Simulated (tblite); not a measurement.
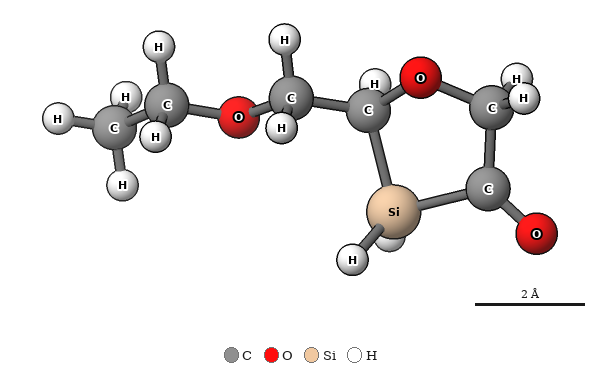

*The input geometry (ball-and-stick view, seen at a tilt).*

**Run report: C6H12O3Si, geometry relaxation**

- system: C6H12O3Si
- method: GFN2-xTB geometry optimisation, gas phase (tblite 0.8.0)

It belongs to a series of runs on one base structure; here: H on C replaced by OC2H5.

## Input
```
{"job": {"kind": "relax", "xc": "GFN2-xTB", "basis": "xTB"}, "charge": 0, "multiplicity": 1}
C      3.676800    -0.739500    -0.551300
C      2.631200    -0.368800     0.488500
O      1.350100    -0.475000    -0.089000
C      0.310000    -0.128100     0.828500
C     -1.055500    -0.290900     0.174800
O     -2.096000    -0.192500     1.178300
C     -3.359800     0.089700     0.560200
C     -3.207000     1.055300    -0.597500
O     -4.062900     1.716200    -1.155100
Si    -1.424800     1.015500    -1.200300
H      3.496000    -1.754400    -0.923900
H      4.676300    -0.677800    -0.138500
H      3.589300    -0.064300    -1.402600
H      2.712700    -1.062700     1.344400
H      2.802500     0.659100     0.851100
H      0.452800     0.888200     1.220300
H      0.369700    -0.805500     1.704800
H     -1.137800    -1.284300    -0.299000
H     -4.015600     0.529800     1.327100
H     -3.789500    -0.850900     0.211500
H     -1.236900     0.461100    -2.569700
H     -0.691800     2.299100    -0.963200
```

The first line tells a small driver script what to run in tblite; the rest is the geometry in Å.

Run on 1 CPU thread, shared host.

Command:
```bash
OMP_NUM_THREADS=1 python <driver script> task.json out
```

## The program's output
```
step      E/eV     max force
  0    -893.71356    1.534
  1    -893.80169    1.301
  2    -893.85580    0.843
  3    -893.88614    0.419
  4    -893.90774    0.259
  5    -893.91694    0.254
  6    -893.92677    0.223
  7    -893.93155    0.151
  8    -893.93486    0.148
  9    -893.93714    0.130
 10    -893.93899    0.098
 11    -893.94022    0.074
 12    -893.94107    0.062
 13    -893.94173    0.071
 14    -893.94240    0.081
 15    -893.94310    0.084
 16    -893.94380    0.068
 17    -893.94440    0.063
 18    -893.94493    0.065
 19    -893.94546    0.067
 20    -893.94602    0.077
 21    -893.94658    0.064
 22    -893.94710    0.057
 23    -893.94762    0.052
 24    -893.94825    0.068
 25    -893.94895    0.068
 26    -893.94957    0.056
 27    -893.95005    0.043
 28    -893.95050    0.044
 29    -893.95104    0.065
 30    -893.95169    0.070
 31    -893.95234    0.055
 32    -893.95296    0.060
 33    -893.95370    0.059
 34    -893.95476    0.083
 35    -893.95611    0.088
 36    -893.95735    0.074
 37    -893.95824    0.062
 38    -893.95892    0.069
 39    -893.95959    0.072
 40    -893.96023    0.061
 41    -893.96074    0.045
 42    -893.96116    0.047
 43    -893.96162    0.059
 44    -893.96218    0.063
 45    -893.96282    0.056
 46    -893.96354    0.070
 47    -893.96444    0.094
 48    -893.96570    0.103
 49    -893.96753    0.104
 50    -893.96914    0.107
 51    -893.97031    0.078
 52    -893.97120    0.066
 53    -893.97209    0.068
 54    -893.97292    0.073
 55    -893.97369    0.073
 56    -893.97437    0.069
 57    -893.97514    0.075
 58    -893.97608    0.076
 59    -893.97709    0.065
 60    -893.97784    0.056
 61    -893.97833    0.047
 62    -893.97874    0.048
 63    -893.97925    0.062
 64    -893.97983    0.057
 65    -893.98040    0.057
 66    -893.98090    0.064
 67    -893.98134    0.060
 68    -893.98182    0.060
 69    -893.98235    0.050
 70    -893.98283    0.049
 71    -893.98332    0.061
 72    -893.98390    0.056
 73    -893.98453    0.055
 74    -893.98507    0.045
 75    -893.98553    0.049
 76    -893.98602    0.055
 77    -893.98661    0.054
 78    -893.98724    0.059
 79    -893.98779    0.048
 80    -893.98833    0.053
 81    -893.98901    0.088
 82    -893.98982    0.069
 83    -893.99085    0.114
 84    -893.99194    0.088
 85    -893.99312    0.104
 86    -893.99438    0.110
 87    -893.99620    0.114
 88    -893.99787    0.112
 89    -893.99934    0.126
 90    -894.00054    0.086
 91    -894.00187    0.151
 92    -894.00318    0.084
 93    -894.00414    0.040
 94    -894.00452    0.039
 95    -894.00498    0.039
 96    -894.00534    0.053
 97    -894.00564    0.035
 98    -894.00587    0.036
 99    -894.00612    0.036
100    -894.00640    0.036
101    -894.00673    0.032
102    -894.00704    0.033
103    -894.00734    0.036
104    -894.00760    0.039
105    -894.00786    0.029
106    -894.00808    0.028
107    -894.00828    0.028
108    -894.00844    0.022
109    -894.00857    0.037
110    -894.00871    0.042
111    -894.00889    0.037
112    -894.00909    0.036
113    -894.00928    0.031
114    -894.00942    0.024
115    -894.00953    0.021
116    -894.00964    0.021
117    -894.00976    0.026
118    -894.00990    0.025
119    -894.01004    0.025
120    -894.01017    0.024
121    -894.01030    0.025
122    -894.01044    0.025
123    -894.01059    0.024
124    -894.01073    0.024
125    -894.01084    0.019
126    -894.01091    0.017
127    -894.01099    0.020
128    -894.01109    0.028
129    -894.01122    0.028
130    -894.01135    0.020
131    -894.01146    0.019
132    -894.01158    0.023
133    -894.01171    0.025
134    -894.01185    0.027
135    -894.01194    0.016
136    -894.01199    0.014
137    -894.01203    0.013
138    -894.01206    0.016
139    -894.01209    0.014
140    -894.01211    0.011
141    -894.01212    0.009
```

## Trajectory as extended XYZ (Å, eV, eV/Å), 5 of the 142 frames kept, from step=0 to step=141
```
22
Properties=species:S:1:pos:R:3:forces:R:3 step=0 energy=-893.71356
C     3.6768   -0.7395   -0.5513   -0.2690  -0.1360  -0.4490
C     2.6312   -0.3688    0.4885    0.1570  -0.1670   0.0980
O     1.3501   -0.4750   -0.0890   -0.7510   0.3760   0.2790
C     0.3100   -0.1281    0.8285    0.3550  -0.7690   0.2830
C    -1.0555   -0.2909    0.1748   -0.1350   0.1400  -0.3000
O    -2.0960   -0.1925    1.1783   -0.1480   0.5150  -0.9500
C    -3.3598    0.0897    0.5602    0.3240   0.3990   0.6830
C    -3.2070    1.0553   -0.5975   -0.5980   0.4560  -0.7710
O    -4.0629    1.7162   -1.1551   -0.1280  -0.6240   0.8570
Si   -1.4248    1.0155   -1.2003    1.5290   0.0500  -0.1190
H     3.4960   -1.7544   -0.9239    0.0550   0.2390   0.1870
H     4.6763   -0.6778   -0.1385    0.0230   0.0140   0.0690
H     3.5893   -0.0643   -1.4026    0.0790  -0.0220   0.0760
H     2.7127   -1.0627    1.3444   -0.0540   0.1380   0.0200
H     2.8025    0.6591    0.8511   -0.0340  -0.0870   0.0060
H     0.4528    0.8882    1.2203   -0.0610   0.0630  -0.2010
H     0.3697   -0.8055    1.7048   -0.0160   0.0660  -0.1170
H    -1.1378   -1.2843   -0.2990    0.2450  -0.0870   0.2790
H    -4.0156    0.5298    1.3271    0.1660  -0.2320  -0.0660
H    -3.7895   -0.8509    0.2115   -0.2140  -0.0800  -0.2260
H    -1.2369    0.4611   -2.5697   -0.1490   0.2400   0.4930
H    -0.6918    2.2991   -0.9632   -0.3770  -0.4920  -0.1330
22
Properties=species:S:1:pos:R:3:forces:R:3 step=35 energy=-893.95611
C     3.6123   -0.7129   -0.6018    0.0130   0.0050   0.0040
C     2.6155   -0.3272    0.4761   -0.0610   0.0000   0.0030
O     1.3118   -0.3677   -0.0726   -0.0570   0.0060   0.0500
C     0.3059   -0.2056    0.8949   -0.0730   0.0250   0.0280
C    -1.0434   -0.3005    0.2012    0.0280  -0.0050  -0.0380
O    -2.0601   -0.0059    1.1630    0.0780  -0.0400   0.0080
C    -3.3062    0.1533    0.5430    0.0260  -0.0050   0.0060
C    -3.1807    1.0457   -0.6805    0.0020   0.0210  -0.0810
O    -4.1141    1.6030   -1.1981    0.0140   0.0110  -0.0280
Si   -1.3159    0.9823   -1.1984    0.0000  -0.0300   0.0030
H     3.4133   -1.7227   -0.9458   -0.0380  -0.0220  -0.0340
H     4.6207   -0.6715   -0.2037    0.0520   0.0350   0.0120
H     3.5262   -0.0340   -1.4435    0.0070   0.0190  -0.0370
H     2.6827   -1.0297    1.3208   -0.0060  -0.0010   0.0120
H     2.8257    0.6834    0.8607    0.0030  -0.0090  -0.0140
H     0.3803    0.7767    1.3861    0.0540  -0.0130   0.0040
H     0.3899   -0.9782    1.6748    0.0170   0.0030   0.0110
H    -1.1746   -1.3325   -0.1616   -0.0250  -0.0020   0.0190
H    -3.9981    0.5688    1.2754   -0.0080  -0.0050   0.0630
H    -3.6943   -0.8190    0.1951   -0.0510  -0.0060  -0.0160
H    -1.1558    0.4619   -2.5500    0.0190  -0.0150   0.0080
H    -0.6513    2.2517   -0.9358    0.0040   0.0290   0.0170
22
Properties=species:S:1:pos:R:3:forces:R:3 step=70 energy=-893.98283
C     3.4650   -0.5682   -0.7434   -0.0160   0.0190   0.0200
C     2.5648   -0.2670    0.4436   -0.0400   0.0080   0.0180
O     1.2206   -0.3507    0.0123   -0.0200  -0.0400  -0.0200
C     0.2652   -0.3412    1.0455   -0.0140   0.0030  -0.0040
C    -1.0770   -0.4003    0.3419   -0.0180   0.0090   0.0060
O    -2.1134    0.0501    1.2130   -0.0060  -0.0040   0.0160
C    -3.3047    0.2710    0.5010    0.0190   0.0050  -0.0100
C    -3.0264    0.9848   -0.8174    0.0220  -0.0080  -0.0150
O    -3.8889    1.4618   -1.5100    0.0160   0.0020   0.0320
Si   -1.1157    0.8385   -1.1161   -0.0060  -0.0170  -0.0070
H     3.2206   -1.5489   -1.1425    0.0280   0.0140  -0.0070
H     4.5057   -0.5529   -0.4330    0.0070   0.0030  -0.0140
H     3.3087    0.1725   -1.5219    0.0040  -0.0060  -0.0130
H     2.7441   -0.9924    1.2508   -0.0200  -0.0240  -0.0060
H     2.7667    0.7382    0.8424    0.0100   0.0220   0.0150
H     0.3214    0.5880    1.6290    0.0200   0.0030   0.0250
H     0.4175   -1.1878    1.7301    0.0250   0.0010  -0.0010
H    -1.2823   -1.4374    0.0373   -0.0090   0.0060  -0.0020
H    -3.9699    0.8517    1.1445    0.0180  -0.0060  -0.0220
H    -3.8007   -0.6850    0.2584    0.0120   0.0190  -0.0120
H    -0.7579    0.2975   -2.4192   -0.0250  -0.0020   0.0240
H    -0.4738    2.0971   -0.7473   -0.0060  -0.0070  -0.0250
22
Properties=species:S:1:pos:R:3:forces:R:3 step=106 energy=-894.00808
C     3.3404   -0.2969   -0.8153   -0.0020   0.0040  -0.0140
C     2.4959   -0.3063    0.4484    0.0250   0.0080  -0.0060
O     1.1489   -0.5177    0.0783    0.0100   0.0030  -0.0020
C     0.2241   -0.5103    1.1424   -0.0140   0.0030  -0.0010
C    -1.1270   -0.5158    0.4550   -0.0190   0.0070  -0.0060
O    -2.1184    0.1299    1.2505   -0.0200  -0.0070  -0.0100
C    -3.2473    0.4343    0.4696    0.0000   0.0050  -0.0080
C    -2.8390    1.0362   -0.8707   -0.0210  -0.0090  -0.0080
O    -3.5999    1.6358   -1.5873    0.0110  -0.0170   0.0180
Si   -0.9786    0.5614   -1.1220    0.0010   0.0080   0.0060
H     3.2619   -1.2556   -1.3200    0.0070   0.0010   0.0070
H     4.3808   -0.1042   -0.5681   -0.0140  -0.0110   0.0000
H     2.9809    0.4754   -1.4897    0.0080   0.0060   0.0070
H     2.8285   -1.1068    1.1262   -0.0210   0.0020   0.0050
H     2.5917    0.6525    0.9801   -0.0140   0.0060   0.0140
H     0.3153    0.4078    1.7383    0.0210   0.0020   0.0060
H     0.3850   -1.3706    1.8056   -0.0030  -0.0090  -0.0070
H    -1.4467   -1.5495    0.2579    0.0130  -0.0030  -0.0160
H    -3.8813    1.1073    1.0492    0.0150   0.0080   0.0050
H    -3.8233   -0.4797    0.2384    0.0080   0.0120   0.0240
H    -0.7167   -0.1767   -2.3462   -0.0040  -0.0160  -0.0190
H    -0.1856    1.7690   -0.9212    0.0140  -0.0030   0.0040
22
Properties=species:S:1:pos:R:3:forces:R:3 step=141 energy=-894.01212
C     3.3643   -0.2556   -0.7890    0.0020   0.0020  -0.0030
C     2.4901   -0.2936    0.4532    0.0070   0.0000   0.0010
O     1.1525   -0.5148    0.0548    0.0030  -0.0010  -0.0030
C     0.2216   -0.5522    1.1126   -0.0040  -0.0010  -0.0020
C    -1.1344   -0.5382    0.4345   -0.0030   0.0010   0.0000
O    -2.0951    0.1334    1.2472    0.0030   0.0030   0.0010
C    -3.2323    0.4775    0.4965    0.0030  -0.0010   0.0050
C    -2.8461    1.0237   -0.8729    0.0010  -0.0060   0.0000
O    -3.6162    1.6102   -1.5902   -0.0070   0.0020  -0.0040
Si   -0.9981    0.5174   -1.1577    0.0000   0.0040   0.0030
H     3.2926   -1.2003   -1.3201   -0.0030   0.0010  -0.0010
H     4.3993   -0.0799   -0.5097   -0.0010   0.0010   0.0020
H     3.0304    0.5383   -1.4509   -0.0020   0.0020  -0.0010
H     2.8143   -1.1016    1.1257   -0.0010  -0.0050   0.0070
H     2.5610    0.6567    1.0047    0.0010   0.0000   0.0000
H     0.3104    0.3421    1.7444    0.0060  -0.0020  -0.0010
H     0.3863   -1.4374    1.7417   -0.0030   0.0000   0.0000
H    -1.4781   -1.5662    0.2483    0.0030  -0.0020   0.0020
H    -3.8018    1.2048    1.0783   -0.0030  -0.0010  -0.0020
H    -3.8688   -0.4074    0.3217    0.0020   0.0070  -0.0040
H    -0.7836   -0.2510   -2.3742    0.0000   0.0000  -0.0010
H    -0.1786    1.7135   -0.9999   -0.0040  -0.0030   0.0010
```

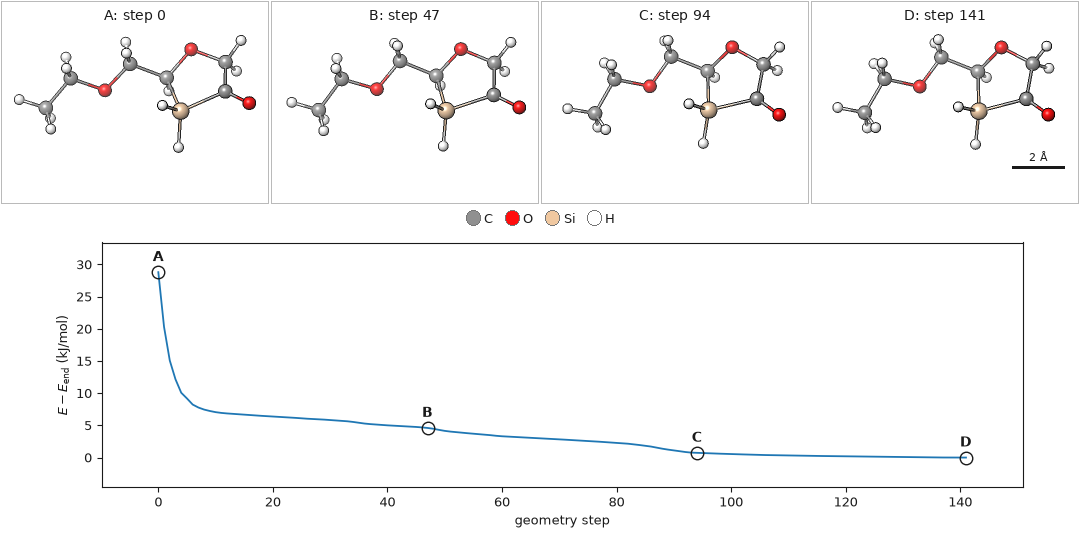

*Frames of the relaxation (ball-and-stick view, seen at a tilt) above the curves, on which the letters mark them (steps are counted from 0).*

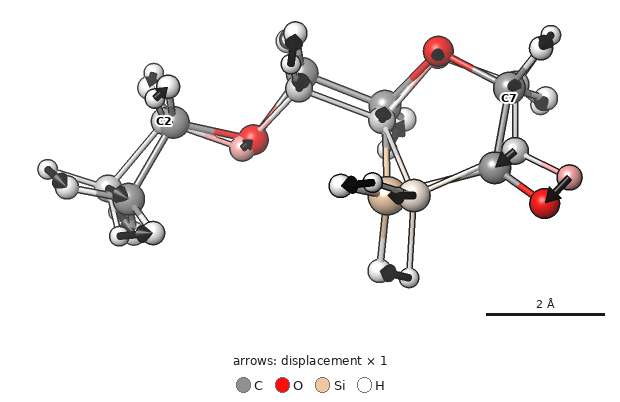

*Start (faint) and end (solid) with the displacements as black arrows, at true length (ball-and-stick view, seen at a tilt). The two geometries are laid on each other by the best rigid fit.*

The atom that moves furthest after the best rigid fit is H13 (0.84 Å). Largest moves by element: H 0.84 Å, Si 0.64 Å, C 0.63 Å, O 0.61 Å. Among the contacts that change: C8–Si10 1.882 → 1.937 Å, Si10–H22 1.497 → 1.458 Å, Si10–H21 1.489 → 1.455 Å, C5–O6 1.449 → 1.426 Å. Among the angles that change: O9–C8–Si10 122.1° → 130.5°, Si10–C5–H18 106.8° → 113.4°, O3–C4–C5 110.5° → 104.8°. The energy falls by 28.8 kJ/mol in 141 geometry steps. Largest force component: 1.5 eV/Å at the start, 0.007 eV/Å at the end. (Atoms are counted from 1 in the order of the input.)

## Summary

```tsv
quantity	value
outcome	converged
total energy	−894.0121 eV
wall time	2.3 s
peak memory	0.18 GiB
```

Hardware used: one thread of Arm Neoverse N1. The machine was shared with other jobs.
